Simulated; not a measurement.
# Simulated STM of Mo2CCl2 MXene, 2 layers, AB

Aim: Tersoff-Hamann images and vacuum spectra of Mo2CCl2 MXene, 2 layers, AB.

Program: an electronic-structure code. Level of theory: plane-wave DFT, LDA, built-in PAW, in the first sound run; inputs show where later runs differ. Results are calculated unless marked as measured.

**1. Set-up**

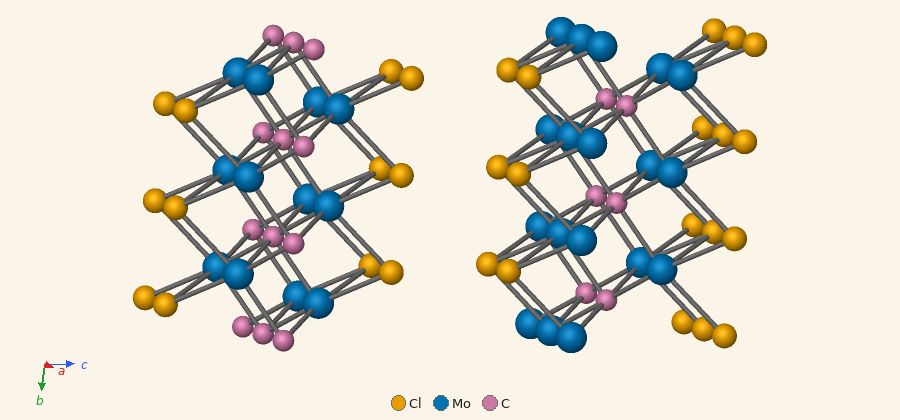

The starting structure, seen from the side, with the c axis across the page (chlorine orange, molybdenum blue, carbon pink). 2×3×1 cells are drawn. Bonds to atoms that aren't drawn are left out. Some periodic images of atoms are drawn too.

The cell holds 10 atoms: 4 Cl, 4 Mo and 2 C. Its edges and angles: a = 3.025 Å, b = 3.025 Å, c = 59.994 Å, α = 90.0°, β = 90.0°, γ = 120.0°. Vacuum lies along c.

**2. Relaxing the slab**

The starting cell is a guess, so the in-plane lattice and the atoms are relaxed first, with the slab cut off from its images along the normal.

input.yaml

```yaml
crystal:
  lattice:
    - [3.024736, 0.0, 0.0]
    - [-1.512368, 2.6194982157, 0.0]
    - [0.0, 0.0, 59.994084154]
  atoms:
    - { symbol: Cl, position: [0.3333333333, 0.6666666667, 0.3792040552] }
    - { symbol: Mo, position: [0.6666666667, 0.3333333333, 0.4067907885] }
    - { symbol: C, position: [0.0, 0.0, 0.4266840873] }
    - { symbol: Mo, position: [0.3333333333, 0.6666666667, 0.446577386] }
    - { symbol: Cl, position: [0.6666666667, 0.3333333333, 0.4741641193] }
    - { symbol: Cl, position: [0.6666666667, 0.3333333333, 0.5258358807] }
    - { symbol: Mo, position: [0.0, 0.0, 0.553422614] }
    - { symbol: C, position: [0.3333333333, 0.6666666667, 0.5733159127] }
    - { symbol: Mo, position: [0.6666666667, 0.3333333333, 0.5932092115] }
    - { symbol: Cl, position: [0.0, 0.0, 0.6207959448] }
  periodic: [true, true, false]
kpoints:
  mp_grid: { grid: [10, 10, 1] }
hamiltonian:
  xc: lda
scf:
  occupations: { method: fermi_dirac, width: 0.05 }
  convergence: { dr2_threshold: 1.0e-09 }
relax:
  f_tol: 0.015
  max_steps: 90
  cell: {}
output:
  write_potential: true
  write_density: true
  volumetric_format: npy
```

The run is started by

```bash
> dft run input.yaml --threads 2 --pin off --max-ram 3072MiB --backend cpu --events-out ev --progress --plain --runs-dir out
```

Numbers of over 12 decimals in the logs are rounded to 6 here.

Output:

```text
Warning: relax.cell: scf.convergence.dr2_threshold = 1e-9 eV is looser than the 1.66677734452e-10 eV advised for a relaxation that steers and ends on the stress (1e-10 eV for each atom of the cell: 10, times the square of relax.cell.stress_2d_tol = 0.05 N/m over 24.5 Å (the atoms' height at the walk's start and 5 Å past either face), 2.041e-2 GPa, over a crystal's default 0.05). What an SCF threshold leaves in a stress goes as its square root, and in the free energy as the threshold itself, and one threshold admits the most on a small cell: [figures from the program's tests cut] Set scf.convergence.dr2_threshold to 1.66677734452e-10 eV or tighter. [rest of the remark cut]
Engine: dft, x86_64-unknown-linux-gnu
Pseudopotentials: kind: paw
Pseudopotential: Cl, paw, valence charge 7, recommended cutoff 420 eV (normal), Cl.paw
Pseudopotential: Mo, paw, valence charge 14, recommended cutoff 420 eV (normal), Mo.paw
Pseudopotential: C, paw, valence charge 4, recommended cutoff 420 eV (normal), C.paw
Functional definition: SPW92
  exchange = slater_x
  correlation = pw_c
Crystal: 10 atoms, lattice volume = 475.351 Å³
Basis set: ecut = 420 eV, 9153 PW (Γ)
Bands: 56, of which v1, the nominal top of the filled ones, is band 46 counted from 1 (45 counted from 0)
Symmetry: 12 space group operations
Space group: P-3m1 (ITA 164), of the structure as read, at distance tolerance 7.8e-5 Å
k-points: 14 of 100
Non-local potential: Cl, projectors of the file, l = 0: 2, l = 1: 2, l = 2: 2
Non-local potential: Mo, projectors of the file, l = 0: 3, l = 1: 2, l = 2: 2, l = 3: 1
Non-local potential: C, projectors of the file, l = 0: 2, l = 1: 2, l = 2: 1
PAW form: soft (Blöchl's): semilocal exchange-correlation on the pseudo side does not see the compensation charge
PAW frozen core: Cl, regenerated for the run's functional, and the local potential with it (the file was generated under x = pbe(κ = 0.804, μ = 0.219515), c = pbe(β = 0.066725))
PAW frozen core: Mo, regenerated for the run's functional, and the local potential with it (the file was generated under x = pbe(κ = 0.804, μ = 0.219515), c = pbe(β = 0.066725))
PAW frozen core: C, regenerated for the run's functional, and the local potential with it (the file was generated under x = pbe(κ = 0.804, μ = 0.219515), c = pbe(β = 0.066725))
PAW one-centre angular grid: Cl, 110 points (default); XC on 64 Gauss nodes
PAW one-centre angular grid: Mo, 590 points (default); XC on 64 Gauss nodes
PAW one-centre angular grid: C, 110 points (default); XC on 64 Gauss nodes
Initial density: superposition of atomic densities (neutral atoms: chi_scale 0, normalization atom), corrected by the library's trained network
Initial wavefunctions: pseudopotential atomic-orbital guess
Functional: x = slater, c = lda
SCF iter   1: F=—  HF=-24036.259591 eV  |F-HF|=—  |Δ(HF+E_count)|=         —  Δρ=9.32e-3  dr2=1.64e0  ethr=1.77e-3  ⟨swp⟩=13.2  Hψ=5391  notcnv=0
preconditioner: auto → LDOS  [metal: Δε(μ)=0.012 eV  Ē_g=8.587 eV  σ=0.050 eV  W_gap=0.06  n_scr=38 (ndim 8)  ℏωp=13.2 eV  f_vac=0.702  D(μ)=8.01/eV (n_scr^D=32)  β→1.0]
SCF iter   2: F=—  HF=-24036.098444 eV  |F-HF|=—  |Δ(HF+E_count)|=   1.61e-1  Δρ=3.10e-3  dr2=1.42e-1  ethr=1.77e-3  ⟨swp⟩=3.4  Hψ=1417  notcnv=0  defer=6
SCF iter   3: F=—  HF=-24036.088541 eV  |F-HF|=—  |Δ(HF+E_count)|=   9.90e-3  Δρ=2.49e-3  dr2=6.38e-2  ethr=1.54e-4  ⟨swp⟩=4.8  Hψ=2186  notcnv=0  defer=6
SCF iter   4: F=—  HF=-24036.074043 eV  |F-HF|=—  |Δ(HF+E_count)|=   1.45e-2  Δρ=5.29e-4  dr2=2.94e-3  ethr=6.93e-5  ⟨swp⟩=3.1  Hψ=1685  notcnv=0  defer=6
SCF iter   5: F=—  HF=-24036.073830 eV  |F-HF|=—  |Δ(HF+E_count)|=   2.13e-4  Δρ=1.60e-4  dr2=2.71e-4  ethr=3.20e-6  ⟨swp⟩=3.4  Hψ=1862  notcnv=0  defer=6
SCF iter   6: F=—  HF=-24036.073831 eV  |F-HF|=—  |Δ(HF+E_count)|=   1.02e-6  Δρ=3.74e-5  dr2=1.55e-5  ethr=2.94e-7  ⟨swp⟩=3.3  Hψ=1678  notcnv=0  defer=6
SCF iter   7: F=—  HF=-24036.073827 eV  |F-HF|=—  |Δ(HF+E_count)|=   4.41e-6  Δρ=1.17e-5  dr2=1.59e-6  ethr=1.69e-8  ⟨swp⟩=3.7  Hψ=1922  notcnv=0  defer=6
SCF iter   8: F=—  HF=-24036.074231 eV  |F-HF|=—  |Δ(HF+E_count)|=   4.04e-4  Δρ=3.21e-6  dr2=1.05e-7  ethr=1.73e-9  ⟨swp⟩=2.9  Hψ=1553  notcnv=0  defer=6
SCF iter   9: F=—  HF=-24036.074231 eV  |F-HF|=—  |Δ(HF+E_count)|=   7.76e-8  Δρ=8.96e-7  dr2=1.06e-8  ethr=1.14e-10  ⟨swp⟩=3.6  Hψ=2008  notcnv=0  defer=6
SCF iter  10: F=—  HF=-24036.074231 eV  |F-HF|=—  |Δ(HF+E_count)|=   6.05e-9  Δρ=4.20e-7  dr2=1.90e-9  ethr=1.15e-11  ⟨swp⟩=3.3  Hψ=1516  notcnv=0  defer=6
SCF iter  11: F=-24036.074231 eV  HF=-24036.074231 eV  |F-HF|=2.36e-10  |Δ(HF+E_count)|=   1.42e-9  Δρ=1.79e-7  dr2=2.50e-10  ethr=1.09e-12  ⟨swp⟩=12.6  Hψ=6991  notcnv=0
SCF 1 converged in 11 iterations: F = -24036.074231 eV  dr2 = 2.50e-10
  greatest PAW one-centre occupation: 0.999 electrons in one spin orbital (limit 2), on the Mo atom at site 6 (counted from 0), in its partial waves of l = 0
relax step   1: F+E_penalty+E_count = -24036.07423060 eV  Δ(F+E_penalty+E_count) = +0.000e0 eV  max|allowed force component| = 1.801e0 eV/Å  Δτ_max = 0.0000 Å  P = +18.244 N/m  Ω = 475.351 Å³  fix = [c, alpha, beta]  reactions: c +0.000 N/m  (11 SCF iters, accepted)
Crystal: 10 atoms, lattice volume = 484.325 Å³
Basis set: ecut = 420 eV, 9405 PW (Γ)
Initial density: handed on by an earlier stage of this run
Initial wavefunctions: those handed on with the density
iter 1 solved again at ethr=2.37e-3 eV; its pass at ethr=3.10e-3 eV (dr2=2.18e0 eV) is discarded
SCF iter   1: F=—  HF=-24036.812192 eV  |F-HF|=—  |Δ(HF+E_count)|=         —  Δρ=1.05e-2  dr2=2.48e0  ethr=2.37e-3  ⟨swp⟩=2.0  Hψ=5415  notcnv=0
preconditioner: auto → LDOS  [metal: Δε(μ)=0.038 eV  Ē_g=8.422 eV  σ=0.050 eV  W_gap=0.18  n_scr=38 (ndim 8)  ℏωp=13.1 eV  f_vac=0.695  D(μ)=9.39/eV (n_scr^D=34)  β→1.0]
SCF iter   2: F=—  HF=-24036.677085 eV  |F-HF|=—  |Δ(HF+E_count)|=   1.35e-1  Δρ=4.19e-3  dr2=2.91e-1  ethr=2.37e-3  ⟨swp⟩=2.7  Hψ=1313  notcnv=0  defer=2
SCF iter   3: F=—  HF=-24036.649830 eV  |F-HF|=—  |Δ(HF+E_count)|=   2.73e-2  Δρ=2.98e-3  dr2=9.11e-2  ethr=3.16e-4  ⟨swp⟩=4.7  Hψ=2038  notcnv=0  defer=4
SCF iter   4: F=—  HF=-24036.630801 eV  |F-HF|=—  |Δ(HF+E_count)|=   1.90e-2  Δρ=7.52e-4  dr2=9.07e-3  ethr=9.90e-5  ⟨swp⟩=3.3  Hψ=1744  notcnv=0  defer=6
SCF iter   5: F=—  HF=-24036.629490 eV  |F-HF|=—  |Δ(HF+E_count)|=   1.31e-3  Δρ=3.00e-4  dr2=1.66e-3  ethr=9.86e-6  ⟨swp⟩=3.3  Hψ=1574  notcnv=0  defer=6
SCF iter   6: F=—  HF=-24036.629322 eV  |F-HF|=—  |Δ(HF+E_count)|=   1.68e-4  Δρ=8.26e-5  dr2=1.28e-4  ethr=1.80e-6  ⟨swp⟩=3.2  Hψ=1611  notcnv=0  defer=6
[...]
relax step  14: F+E_penalty+E_count = -24038.43743831 eV  Δ(F+E_penalty+E_count) = -2.652e-4 eV  max|allowed force component| = 1.906e-2 eV/Å  Δτ_max = 0.0318 Å  P = +0.034 N/m  Ω = 562.942 Å³  energy of the carried Pulay correction = -1.437e-2 eV  fix = [c, alpha, beta]  reactions: c +0.000 N/m  (10 SCF iters, accepted)
relax step  15: F+E_penalty+E_count = -24038.43746314 eV  Δ(F+E_penalty+E_count) = -2.484e-5 eV  max|allowed force component| = 6.819e-3 eV/Å  Δτ_max = 0.0077 Å  P = +0.001 N/m  Ω = 563.152 Å³  energy of the carried Pulay correction = -1.440e-2 eV  fix = [c, alpha, beta]  reactions: c +0.000 N/m  (11 SCF iters, accepted)
relax step  16: F+E_penalty+E_count = -24038.47916500 eV  Δ(F+E_penalty+E_count) = -4.170e-2 eV  max|allowed force component| = 6.761e-3 eV/Å  Δτ_max = 0.0000 Å  P = +0.756 N/m  Ω = 563.152 Å³  fix = [c, alpha, beta]  reactions: c +0.000 N/m  stress off target by 7.56e-1 N/m on what of the cell is left free  SCF on the basis re-selected at this cell (its energy is not comparable with the rows above)  (6 SCF iters)
relax step  17: F+E_penalty+E_count = -24038.47949462 eV  Δ(F+E_penalty+E_count) = -3.296e-4 eV  max|allowed force component| = 1.731e-2 eV/Å  Δτ_max = 0.0097 Å  P = -0.179 N/m  Ω = 565.014 Å³  energy of the carried Pulay correction = -2.896e-4 eV  fix = [c, alpha, beta]  reactions: c -0.000 N/m  (8 SCF iters, accepted)
relax step  18: F+E_penalty+E_count = -24038.47957151 eV  Δ(F+E_penalty+E_count) = -7.689e-5 eV  max|allowed force component| = 1.831e-3 eV/Å  Δτ_max = 0.0015 Å  P = +0.003 N/m  Ω = 564.778 Å³  energy of the carried Pulay correction = -2.525e-4 eV  fix = [c, alpha, beta]  reactions: c +0.000 N/m  (6 SCF iters, accepted)
iter 1 solved again at ethr=1.80e-7 eV; its pass at ethr=3.10e-3 eV (dr2=1.66e-4 eV) is discarded
SCF iter   1: F=—  HF=-24038.479465 eV  |F-HF|=—  |Δ(HF+E_count)|=         —  Δρ=2.30e-5  dr2=9.07e-8  ethr=1.80e-7  ⟨swp⟩=6.4  Hψ=9234  notcnv=0
eigensolver tolerance schedule: the retry pair's looser diagonalisation over-reported the residual by 1828.43 of it (diagonalisation noise at 0.12 of the residual, at the tolerance the schedule requests for it); recorded, not acted on — ethr = c·dr2/N_el stays at c = 1.0e-1
preconditioner: auto → LDOS  [metal: Δε(μ)=0.015 eV  Ē_g=8.336 eV  σ=0.050 eV  W_gap=0.08  n_scr=38 (ndim 8)  ℏωp=12.1 eV  f_vac=0.712  D(μ)=4.05/eV (n_scr^D=20)  β→1.0]
SCF iter   2: F=—  HF=-24038.479846 eV  |F-HF|=—  |Δ(HF+E_count)|=   3.81e-4  Δρ=2.03e-6  dr2=3.05e-8  ethr=9.85e-11  ⟨swp⟩=5.4  Hψ=2949  notcnv=0
SCF iter   3: F=—  HF=-24038.479845 eV  |F-HF|=—  |Δ(HF+E_count)|=   1.21e-6  Δρ=6.44e-7  dr2=1.77e-9  ethr=3.32e-11  ⟨swp⟩=3.1  Hψ=1571  notcnv=0
SCF iter   4: F=-24038.479846 eV  HF=-24038.479846 eV  |F-HF|=3.49e-8  |Δ(HF+E_count)|=   1.17e-6  Δρ=1.82e-7  dr2=2.19e-10  ethr=1.09e-12  ⟨swp⟩=18.2  Hψ=7719  notcnv=0
SCF 19 converged in 4 iterations: F = -24038.479846 eV  dr2 = 2.19e-10
relax step  19: F+E_penalty+E_count = -24038.47984600 eV  Δ(F+E_penalty+E_count) = -2.745e-4 eV  max|allowed force component| = 1.824e-3 eV/Å  Δτ_max = 0.0000 Å  P = +0.004 N/m  Ω = 564.778 Å³  fix = [c, alpha, beta]  reactions: c +0.000 N/m  stress off target by 3.75e-3 N/m on what of the cell is left free  SCF on the basis re-selected at this cell (its energy is not comparable with the rows above)  (4 SCF iters)
basis re-selected at this cell: Δ(F+E_penalty+E_count) = -2.745e-4 eV, ΔP = +0.001 N/m vs the last step (what re-selecting the basis moved, of the pressure what is left beyond the Pulay correction that the steps carried, after the strain that the cell walked since its last selection, with what the two solves' SCF thresholds leave and, on support functions, any second-order correction that the steps lacked; it is no m [...]
WARN: The output density's exchange-correlation potential varies sharply where the density is thin. Do not read a vacuum level from v_tot or v_xc, or from such a field of the output density. On a cell that repeats whose density bears no net charge and no dipole along the vacuum's axis use v_es (v_loc + v_h of the components); under efield.dipole_correction with no amplitude use v_es + v_field, which holds any externa [...]
SCF converged after 4 iterations
Free energy (F): -24038.479846 eV
Harris-Foulkes:  -24038.479846 eV  (|F-HF|=3.49e-8)
Internal energy: -24038.447217 eV  (E = F + TS)
E sigma→0 (E₀):  -24038.463532 eV
Entropy (-TS):   -0.032629 eV (-3.263 meV/atom)
Fermi energy:    -4.485672 eV
--- Per-component energies (eV) ---
  E_band       = -2177.079145
  E_kinetic    = 2603.744470
  E_local      = -790737.009499  (includes V_loc(G=0)·N_el)
  E_nonlocal   = 771.589359
  E_hartree    = 393653.279556
  E_xc         = -1252.598891
  E_vxc        = -1524.150246  (∫ρ·V_xc dr)
  E_paw        = -15042.508410  (= ΣΔE_a)
  E_vpaw       = -597.810850  (= ΣTr[D̂ρ^β])
  E_aug_tail   = 0.000474  (compensation charges beyond the density's cutoff)
  E_ewald      = 385962.276826
  E_core_change = 2.778897  (= ΣΔE_core)
  E_smearing   = -0.032629  (= −TS)
  E_closure    = -0.000000  (closes the sum)
  Σ components = -24038.479846   (vs F -24038.479846, Δ=0.00e0)
--- Forces (eV/Å), atoms counted from 1 ---
  atom   1  Cl     0.00000000     0.00000000    -0.00182403
  atom   2  Mo     0.00000000    -0.00000000     0.00130250
  atom   3  C      0.00000000     0.00000000    -0.00035537
  atom   4  Mo     0.00000000     0.00000000     0.00082622
  atom   5  Cl     0.00000000    -0.00000000    -0.00029222
  atom   6  Cl     0.00000000     0.00000000     0.00029222
  atom   7  Mo     0.00000000    -0.00000000    -0.00082622
  atom   8  C      0.00000000    -0.00000000     0.00035537
  atom   9  Mo     0.00000000     0.00000000    -0.00130250
  atom  10  Cl     0.00000000    -0.00000000     0.00182403
  max |Σ_I F_I| component: 2.78e-17 eV/Å
--- 2D stress c σ (N/m, compression-positive) ---
        0.003747      -0.000000       0.000000
        0.000000       0.003747       0.000000
        0.000000       0.000000       0.000000
  P = ½ c Tr σ = 0.0037 N/m
--- Band table (eV; the first three rows and the last of 14) ---
  k-point 0: bands = [... 42 lower, -7.6479, -7.6479, -4.6938, -4.6851, -3.9662, -3.9662, -3.9436, -3.9436, ... 6 higher]
  k-point 1: bands = [... 42 lower, -7.1845, -7.1698, -4.7863, -4.7737, -4.2820, -4.2214, -3.9527, -3.9294, ... 6 higher]
  k-point 2: bands = [... 42 lower, -6.6897, -6.6770, -5.0717, -5.0139, -4.4797, -4.3566, -3.9284, -3.9047, ... 6 higher]
  k-point 13: bands = [... 42 lower, -6.4501, -6.4447, -5.6383, -5.5818, -3.5877, -3.5784, -3.5579, -3.5058, ... 6 higher]
  the weakly bound empty levels are not read free of the cell's end (no_gap_told)
--- Relaxed structure (17 steps of the walk, 16 accepted, 2 SCFs on fresh bases) ---
  F+E_penalty+E_count = -24038.47984600 eV   max|allowed force component| = 1.824e-3 eV/Å   (the final SCF, on the basis selected at the relaxed cell)
  cell:  # Å, volume = 564.7781 Å³
    - [3.297003, 0.0, 0]
    - [-1.648502, 2.855289, 0]
    - [0, 0, 59.994084154]
  atoms:
    - { symbol: Cl, position: [0.333333, 0.666667, 0.383008] }
    - { symbol: Mo, position: [0.666667, 0.333333, 0.411866] }
    - { symbol: C, position: [5.921189466280894e-18, 1.110223024650029e-17, 0.427283] }
    - { symbol: Mo, position: [0.333333, 0.666667, 0.442734] }
    - { symbol: Cl, position: [0.666667, 0.333333, 0.471595] }
    - { symbol: Cl, position: [0.666667, 0.333333, 0.528405] }
    - { symbol: Mo, position: [5.921189466278718e-18, 1.1102230246495586e-17, 0.557266] }
    - { symbol: C, position: [0.333333, 0.666667, 0.572717] }
    - { symbol: Mo, position: [0.666667, 0.333333, 0.588134] }
    - { symbol: Cl, position: [5.921189466278505e-18, 1.110223024649551e-17, 0.616992] }
```

Elapsed: 6.1 min, on 2 threads of AMD EPYC 7R43, shared host; peak memory 0.98 GiB; 12 min of CPU time.

This run has no spin polarisation, although Mo can carry a moment.

The steps of the relaxation:

```
step  energy less that of the first step (eV)  largest force component (eV/Å)  volume (Å³)
   1                                   0.0000                          1.8007       475.35
   2                                  -0.5555                          1.0761       484.33
   3                                  -0.7637                          1.3411       488.46
   4                                  -1.3663                          1.6564       502.56
   5                                  -1.8509                          0.6900       523.18
   6                                  -2.2047                          0.3274       542.26
   7                                  -2.0989                          1.7487       574.25
   8                                  -2.3214                          0.1444       556.78
   9                                  -2.3325                          0.0886       564.53
  10                                  -2.3381                          0.0195       563.36
  11                                  -2.3541                          0.0838       562.31
  12                                  -2.3615                          0.0986       562.09
  13                                  -2.3629                          0.0079       563.13
  14                                  -2.3632                          0.0191       562.94
  15                                  -2.3632                          0.0068       563.15
 16*                                  -2.4049                          0.0068       563.15
  17                                  -2.4053                          0.0173       565.01
  18                                  -2.4053                          0.0018       564.78
 19*                                  -2.4056                          0.0018       564.78
```

Relaxation steps marked * repeat the geometry before them on a plane-wave basis chosen anew for their cell, so energy and pressure can jump there. Relaxation step 7 was tried and not accepted.

The run keeps the 12 symmetry operations that it works with, so distortions that break them were not tested.

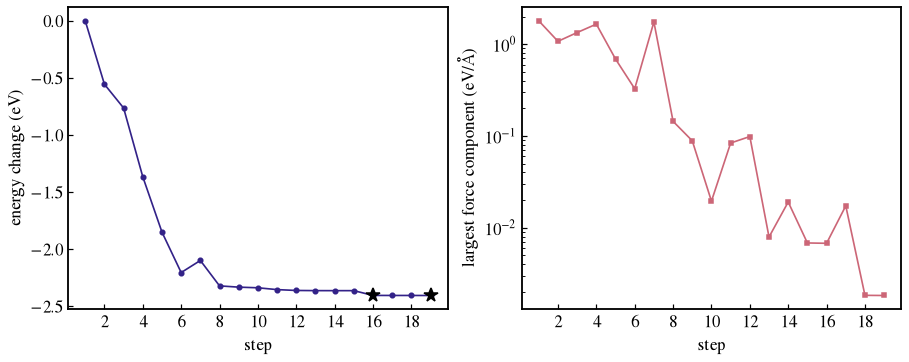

Energy and largest force along the relaxation. Stars mark steps on a basis chosen anew.

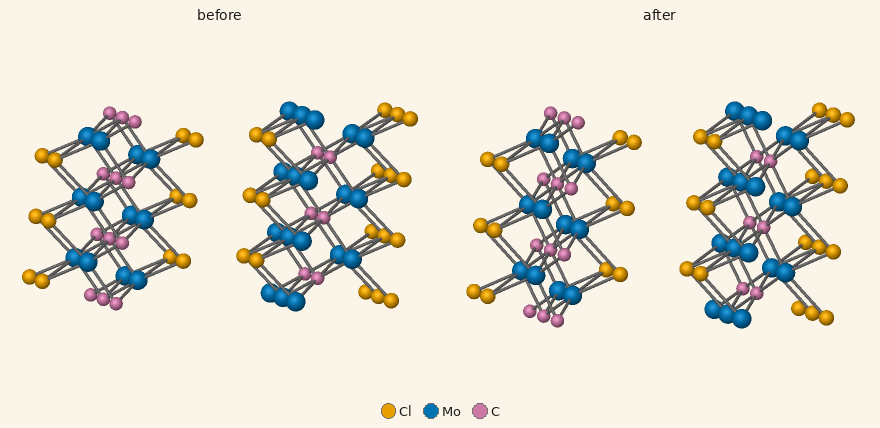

Before and after, at one scale. Bonds to atoms that aren't drawn are left out.

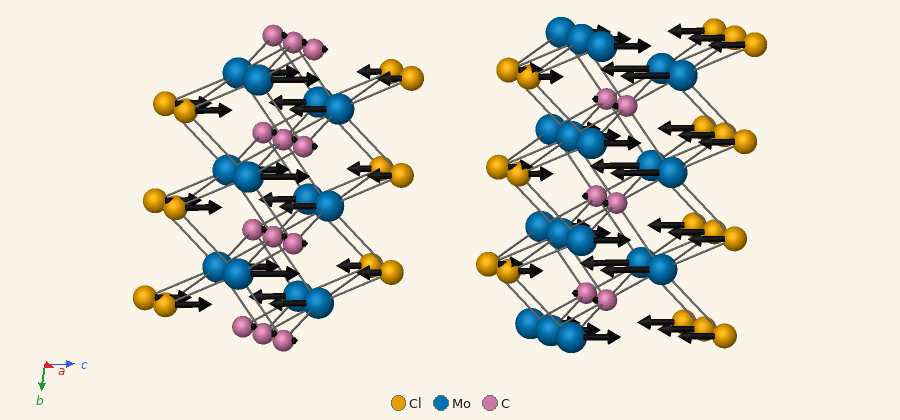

Displacements in the relaxation, exaggerated, measured against the changing cell; the longest in the cell stands for 0.30 Å. Bonds to atoms that aren't drawn are left out. 2×3×1 cells are drawn. Some periodic images of atoms are drawn too.

```
cell as run  before  after  change
      a (Å)   3.025  3.297  +9.0 %
      b (Å)   3.025  3.297  +9.0 %
```

The atoms that moved most (Å, along periodic axes as changes of fractional coordinates times the final cell, across vacuum about the mean position):

```
atom     dx     dy      dz  length
 Mo2  0.000  0.000   0.305   0.305
 Mo9  0.000  0.000  -0.305   0.305
 Mo7  0.000  0.000   0.231   0.231
 Mo4  0.000  0.000  -0.231   0.231
 Cl1  0.000  0.000   0.228   0.228
Cl10  0.000  0.000  -0.228   0.228
 Cl5  0.000  0.000  -0.154   0.154
 Cl6  0.000  0.000   0.154   0.154
```

Numbers from this step:

| Property | Result |
| --- | --- |
| energy at zero smearing | -24038.4635 eV |

The lattice constant a goes from 3.025 to 3.297 Å.

(Continued in part 2 of 3.)

[Logs are printed without paths, hosts, clocks, repeated set-up lines and the standing remarks that a program may print on its own settings, such as how far it seeks lower states.]

[Hosts, paths, dates, database ids (printed as entryN), source tags and the programs' standing remarks are cut or masked in the printed files.]
